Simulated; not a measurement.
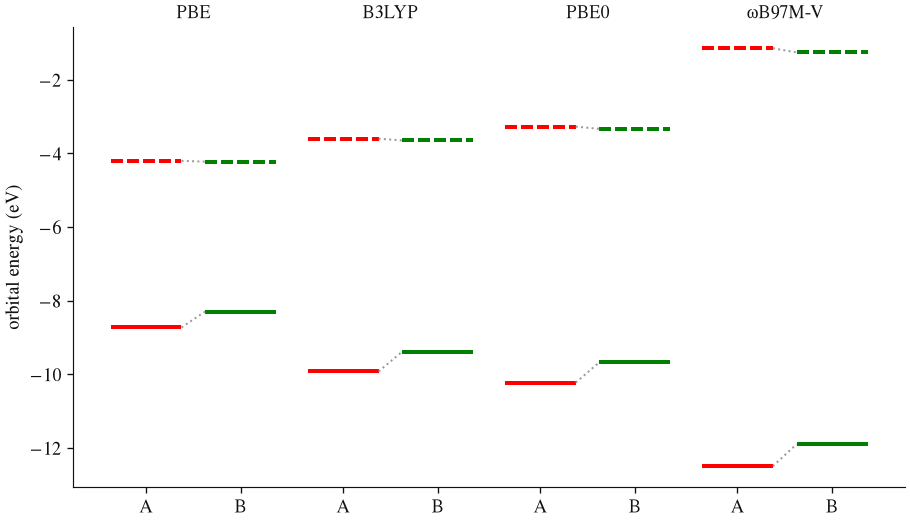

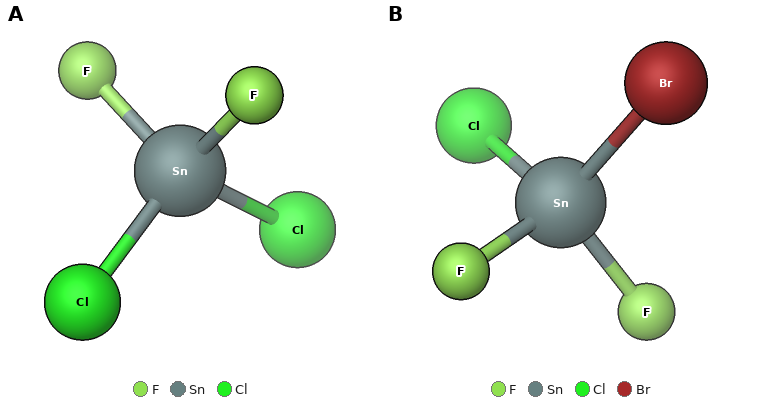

One change: A, SnCl₂F₂ (SMILES [F][Sn]([F])([Cl])[Cl]), becomes B, SnBrClF₂ (SMILES [F][Sn]([F])([Cl])[Br]). Cl on Sn is replaced by Br. HOMO (solid) and LUMO (dashed) computed in def2-TZVPP at PBE0-D4/def2-TZVP geometries, both minima by their frequencies, gas phase.

**What does the change do to HOMO and LUMO?**

PBE: the HOMO rises by 0.43 eV, the LUMO falls by 0.02 eV, and the separation goes from 4.53 to 4.07 eV. B3LYP: the HOMO rises by 0.54 eV, the LUMO falls by 0.05 eV, and the separation goes from 6.32 to 5.73 eV. PBE0: the HOMO rises by 0.56 eV, the LUMO falls by 0.06 eV, and the separation goes from 6.95 to 6.34 eV. ωB97M-V: the HOMO rises by 0.59 eV, the LUMO falls by 0.11 eV, and the separation goes from 11.35 to 10.64 eV.

**Do the functionals agree on the effect?**

They agree on the direction for both levels; the HOMO shift lies between 0.43 and 0.59 eV and the LUMO shift between −0.11 and −0.02 eV, while the separations themselves differ by up to 6.8 eV between functionals.

Note: core potentials past krypton; spin-orbit coupling is left out, and with Sn it can shift these values.
